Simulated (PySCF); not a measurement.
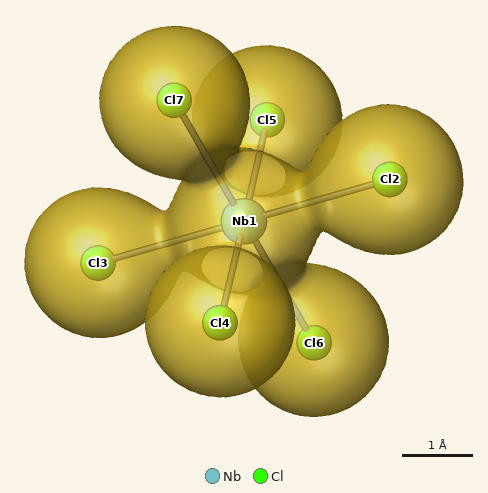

Cl$_{6}$Nb (SMILES [Cl][Nb-]([Cl])([Cl])([Cl])([Cl])[Cl]) (charge −1). Isosurface of the electron density at 0.4 e/Å³ (yellow), seen at an oblique angle.

Geometry: PBE0-D3(BJ)/def2-SVP.

Theory: PBE0/pcSseg-1 Nb:us-x2c-TZVPall-2c, SCF density, gas phase, X2C (PySCF 2.14.0).

```csv
atom,x (Å),y (Å),z (Å)
Nb,0.0127,-0.0140,-0.0099
Cl,0.0003,-0.0239,2.3520
Cl,0.0189,-0.0040,-2.3719
Cl,2.3749,0.0049,-0.0035
Cl,-2.3492,-0.0368,-0.0240
Cl,-0.0038,2.3478,0.0022
Cl,0.0381,-2.3760,-0.0135
```

> How is the density connected at this value?

At this value the surface is in one piece. It bridges the sampled Nb–Cl (2.36 Å) contacts, where the density stays above the isovalue. On the grid the lowest density along these lines, outside the cores, is 0.6 e/Å³ (Nb–Cl, 2.36 Å).

Time and hardware: the PySCF run behind this (7 atoms in its input) took 9.1 min (wall time) on one thread of Arm Neoverse V1, with a peak memory of 1.8 GiB. The host was shared with other jobs, which can slow a run.
